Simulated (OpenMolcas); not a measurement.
# A workflow on HS (SMILES [SH])

Aim: the energy (UHF/3-21G), then a single-point energy (CASSCF(3,3)/3-21G), then the energy (CASPT2(3,3)/3-21G), then a single-point energy (SC-NEVPT2(3,3)/3-21G), then a single-point energy (MRCI(3,3)/3-21G) of HS. 

The calculation is run with OpenMolcas 26.06.

**1. The system as given**

HS: 2 atoms, total charge 0, spin state doublet. As SMILES, `[SH]`. The S1–H2 distance was set to 1.663 Å, away from the relaxed value.

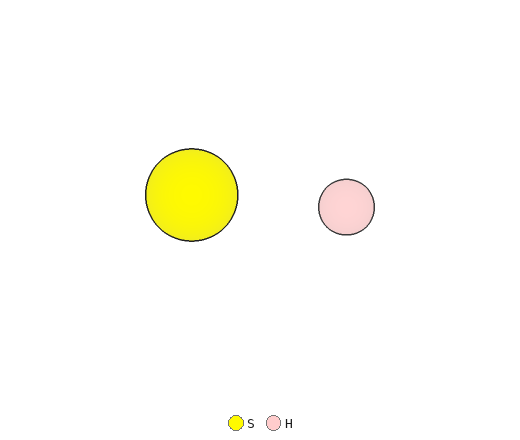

The structure, seen from a chosen angle (sulfur yellow, hydrogen pink).

**2. A single-point energy at UHF/3-21G (run 1)**

The input, geom.xyz:

```xyz
2

S      0.852035    -0.278512     0.438145
H     -0.568010     0.185670    -0.292090
```

The input, step1.inp:

```
&GATEWAY
BASLIB = $CurrDir
COORD = geom.xyz
BASIS = 3-21G
GROUP = NoSym
&SEWARD
&SCF
UHF
SPIN = 2
SCRAMBLE = 0.25
PRORBITALS = 1 1
```

The basis set 3-21G is read from a file made from the Basis Set Exchange's data (not shown).

The run is started by

```
$ export MOLCAS_MEM=1860
$ pymolcas step1.inp > step1.log
```

Log:

```text
--- Start Module: gateway ---
[...]
--- Stop Module: gateway /rc=_RC_ALL_IS_WELL_ ---
--- Start Module: seward ---
[...]
      Basis functions           15
--- Stop Module: seward /rc=_RC_ALL_IS_WELL_ ---
--- Start Module: scf ---
[...]
       Convergence after  14 Iterations
[...]
::    Total SCF energy                               -396.0942152943
[...]
      Total spin, S                                     0.5244234368
[...]
      Total electronic charge=   17.000000
      Total            charge=   -0.000000
[...]
      Dipole Moment (debye):
      Origin of the operator (angstrom)=    0.8086   -0.2643    0.4158
                   X= -9.1669E-01               Y=  2.9965E-01               Z= -4.7139E-01           Total=  1.0735E+00
      Quadrupole Moment (debye*angstrom):
[...]
--- Stop Module: scf /rc=_RC_ALL_IS_WELL_ ---
[...]
```

Run time: 1.6 s. Hardware: 1 thread of Arm Neoverse V2, shared host; peak memory 0.37 GiB.

**3. A single-point energy at CASSCF(3,3)/3-21G (run 2)**

geom.xyz is that of step 2.

The input, step2.input:

```
&GATEWAY
  BASLIB
  $CurrDir
  COORD
  geom.xyz
  BASIS
  3-21G
  GROUP
  NoSym

&SEWARD

&RASSCF
  FILEORB
  $CurrDir/step1.UnaOrb
  SPIN
  2
  NACTEL
  3 0 0
  INACTIVE
  7
  RAS2
  3
  ORBLISTING
  Nothing
```

The basis set 3-21G is read from a file made from the Basis Set Exchange's data (not shown).

The run is started by

```
$ export MOLCAS_MEM=1860
$ pymolcas step2.input > step2.log
```

Log:

```text
--- Start Module: gateway ---
[...]
--- Stop Module: gateway /rc=_RC_ALL_IS_WELL_ ---
--- Start Module: seward ---
[...]
      Basis functions           15
--- Stop Module: seward /rc=_RC_ALL_IS_WELL_ ---
--- Start Module: rasscf ---
[...]
      Number of active orbitals                  3
[...]
      Spin quantum number                      0.5
[...]
      Active orbitals                            3
[...]
      Number of CSFs                             8
[...]
      Number of root(s) required                 1
[...]
      Convergence after 10 iterations
[...]
      printout of CI-coefficients larger than  0.05 for root  1
      energy=    -396.123658
      conf/sym  111     Coeff  Weight
             1  2u0  -0.97825 0.95697
             4  udu  -0.05934 0.00352
             8  0u2  -0.19578 0.03833
      Natural orbitals and occupation numbers for root  1
      sym 1:   1.918644   1.000000   0.081356
      ************************************************************************************************************************
      *                                                    Final results                                                     *
[...]
::    RASSCF root number  1 Total energy:   -396.12365834
[...]
      Total electronic charge=   17.000000
      Total            charge=   -0.000000
[...]
      Dipole Moment (debye):
      Origin of the operator (angstrom)=    0.8086   -0.2643    0.4158
                   X= -7.6249E-01               Y=  2.4924E-01               Z= -3.9210E-01           Total=  8.9289E-01
      Quadrupole Moment (debye*angstrom):
[...]
--- Stop Module: rasscf /rc=_RC_ALL_IS_WELL_ ---
[...]
```

Run time: 1.6 s. Hardware: 1 thread of Arm Neoverse V2, shared host; peak memory 0.37 GiB.

**4. A single-point energy at CASPT2(3,3)/3-21G (run 3)**

geom.xyz is that of step 3.

The input, step3.input:

```
>>> EXPORT MOLCAS_PRINT=2

&GATEWAY
 BasLib=$CurrDir
 Coord=geom.xyz
 Basis=3-21G
 Group=NoSym

&SEWARD

&RASSCF
 FileOrb=$CurrDir/step2.RasOrb
 Spin=2
 Nactel=3 0 0
 Inactive=7
 Ras2=3
 OrbListing=Nothing

&CASPT2
 Imaginary=0.1
 Frozen=5
```

The basis set 3-21G is read from a file made from the Basis Set Exchange's data (not shown).

The run is started by

```
$ export MOLCAS_MEM=1860
$ pymolcas step3.input > step3.log
```

Log:

```text
--- Start Module: gateway ---
[...]
--- Stop Module: gateway /rc=_RC_ALL_IS_WELL_ ---
[...]
      Basis functions           15
[...]
--- Start Module: rasscf ---
[...]
      Number of active orbitals                  3
[...]
      Spin quantum number                      0.5
[...]
      Active orbitals                            3
[...]
      Number of CSFs                             8
[...]
      Number of root(s) required                 1
[...]
      Convergence after  4 iterations
[...]
      printout of CI-coefficients larger than  0.05 for root  1
      energy=    -396.123658
      conf/sym  111     Coeff  Weight
             1  2u0  -0.97825 0.95697
             4  udu  -0.05934 0.00352
             8  0u2  -0.19578 0.03833
      Natural orbitals and occupation numbers for root  1
      sym 1:   1.918643   1.000000   0.081357
      ************************************************************************************************************************
      *                                                    Final results                                                     *
[...]
::    RASSCF root number  1 Total energy:   -396.12365834
[...]
      Total electronic charge=   17.000000
      Total            charge=   -0.000000
[...]
      Dipole Moment (debye):
      Origin of the operator (angstrom)=    0.8086   -0.2643    0.4158
                   X= -7.6250E-01               Y=  2.4924E-01               Z= -3.9210E-01           Total=  8.9290E-01
      Quadrupole Moment (debye*angstrom):
[...]
--- Stop Module: rasscf /rc=_RC_ALL_IS_WELL_ ---
--- Start Module: caspt2 ---
[...]
      E2 (Variational):          -0.0264568577
      Total energy:            -396.1501151953
[...]
      Reference weight:           0.98856
[...]
::    CASPT2 Root  1     Total energy:   -396.15011520
[...]
--- Stop Module: caspt2 /rc=_RC_ALL_IS_WELL_ ---
[...]
```

It took 1.6 s on 1 thread of Arm Neoverse V2, shared host; peak memory 0.37 GiB.

**5. A single-point energy at SC-NEVPT2(3,3)/3-21G (run 4)**

geom.xyz is that of step 4.

The input, step4.input:

```
* HS NEVPT2

&GATEWAY
 BASLIB=$CurrDir
 COORD=geom.xyz
 BASIS=3-21G
 GROUP=NoSym

&SEWARD

&RASSCF
 FILEORB=$CurrDir/step2.RasOrb
 SPIN=2
 NACTEL=3 0 0
 INACTIVE=7
 RAS2=3
 ORBLISTING=Nothing

&CASPT2
 SC-NEVPT2
 FROZEN=5
```

The basis set 3-21G is read from a file made from the Basis Set Exchange's data (not shown).

The run is started by

```
$ export MOLCAS_MEM=1860
$ pymolcas step4.input > step4.log
```

Log:

```text
--- Start Module: gateway ---
[...]
--- Stop Module: gateway /rc=_RC_ALL_IS_WELL_ ---
[...]
      Basis functions           15
[...]
--- Start Module: rasscf ---
[...]
      Number of active orbitals                  3
[...]
      Spin quantum number                      0.5
[...]
      Active orbitals                            3
[...]
      Number of CSFs                             8
[...]
      Number of root(s) required                 1
[...]
      Convergence after  4 iterations
[...]
      printout of CI-coefficients larger than  0.05 for root  1
      energy=    -396.123658
      conf/sym  111     Coeff  Weight
             1  2u0  -0.97825 0.95697
             4  udu  -0.05934 0.00352
             8  0u2  -0.19578 0.03833
      Natural orbitals and occupation numbers for root  1
      sym 1:   1.918643   1.000000   0.081357
      ************************************************************************************************************************
      *                                                    Final results                                                     *
[...]
::    RASSCF root number  1 Total energy:   -396.12365834
[...]
      Total electronic charge=   17.000000
      Total            charge=   -0.000000
[...]
      Dipole Moment (debye):
      Origin of the operator (angstrom)=    0.8086   -0.2643    0.4158
                   X= -7.6250E-01               Y=  2.4924E-01               Z= -3.9210E-01           Total=  8.9290E-01
      Quadrupole Moment (debye*angstrom):
[...]
--- Stop Module: rasscf /rc=_RC_ALL_IS_WELL_ ---
--- Start Module: caspt2 ---
[...]
      E2 (Variational):          -0.0261673069
[...]
      E2 (Variational):          -0.0261271911
      Total energy:            -396.1497855287
[...]
      Reference weight:           0.98875
[...]
::    SC-NEVPT2 Root  1     Total energy:   -396.14978553
[...]
```

It took 1.6 s on 1 thread of Arm Neoverse V2, shared host; peak memory 0.36 GiB.

**6. The energy at MRCI(3,3)/3-21G (run 5)**

geom.xyz is that of step 5.

The input, step5.inp:

```
&GATEWAY
 BasLib = $CurrDir
 Coord = geom.xyz
 Basis = 3-21G
 Group = NoSym

&SEWARD

&RASSCF
 FileOrb = $CurrDir/step2.RasOrb
 Spin = 2
 Nactel = 3 0 0
 Inactive = 7
 Ras2 = 3
 OrbListing = Nothing

&MOTRA
 LumOrb
 Frozen = 5

&GUGA
 Electrons = 7
 Spin = 2
 Inactive = 2
 Active = 3
 CIAll = 1

&MRCI
 SDCI
```

The basis set 3-21G is read from a file made from the Basis Set Exchange's data (not shown).

The run is started by

```
$ export MOLCAS_MEM=1860
$ pymolcas step5.inp > step5.log
```

Log:

```text
--- Start Module: gateway ---
[...]
--- Stop Module: gateway /rc=_RC_ALL_IS_WELL_ ---
[...]
      Basis functions           15
[...]
      Number of active orbitals                  3
[...]
      Spin quantum number                      0.5
[...]
      Active orbitals                            3
[...]
      Number of CSFs                             8
[...]
      Number of root(s) required                 1
[...]
      Convergence after  4 iterations
[...]
      printout of CI-coefficients larger than  0.05 for root  1
      energy=    -396.123658
      conf/sym  111     Coeff  Weight
             1  2u0  -0.97825 0.95697
             4  udu  -0.05934 0.00352
             8  0u2  -0.19578 0.03833
      Natural orbitals and occupation numbers for root  1
      sym 1:   1.918643   1.000000   0.081357
      ************************************************************************************************************************
      *                                                    Final results                                                     *
[...]
::    RASSCF root number  1 Total energy:   -396.12365834
[...]
      Dipole Moment (debye):
      Origin of the operator (angstrom)=    0.8086   -0.2643    0.4158
                   X= -7.6250E-01               Y=  2.4924E-01               Z= -3.9210E-01           Total=  8.9290E-01
      Quadrupole Moment (debye*angstrom):
[...]
--- Start Module: guga ---
[...]
       (But an ACPF correction will be computed)
       USE THE DEFAULT ACPF G-VALUE GFAC=  0.28571428571428570
[...]
                      CI ENERGY:  -396.15566680
[...]
                ACPF CORRECTION:    -0.00039715
[...]
      Total electronic charge=   17.000000
      Total            charge=   -0.000000
[...]
     ACPF CORRECTION:     -0.00039715
[...]
  CI State   1     Total energy:   -396.15566680     QDav:     -0.00055878     QACPF:     -0.00039715
[...]
```

Wall time 1.6 s (1 thread of Arm Neoverse V2, shared host); peak memory 0.37 GiB.

**7. Results**

```
                                                   quantity          value
                             run 1, UHF/3-21G: total energy  -396.09422 Eh
                            run 1, UHF/3-21G: dipole moment         1.07 D
       run 1, UHF/3-21G: HOMO energy (highest over α and β)      -10.26 eV
        run 1, UHF/3-21G: LUMO energy (lowest over α and β)        0.08 eV
                                     run 1, UHF/3-21G: ⟨S²⟩          0.799
                     run 2, CASSCF(3,3)/3-21G: total energy  -396.12366 Eh
   run 2, CASSCF(3,3)/3-21G: dipole moment (CASSCF density)         0.89 D
                     run 3, CASPT2(3,3)/3-21G: total energy  -396.15012 Eh
   run 3, CASPT2(3,3)/3-21G: dipole moment (CASSCF density)         0.89 D
                  run 4, SC-NEVPT2(3,3)/3-21G: total energy  -396.14979 Eh
run 4, SC-NEVPT2(3,3)/3-21G: dipole moment (CASSCF density)         0.89 D
                       run 5, MRCI(3,3)/3-21G: total energy  -396.15567 Eh
     run 5, MRCI(3,3)/3-21G: dipole moment (CASSCF density)         0.89 D
```
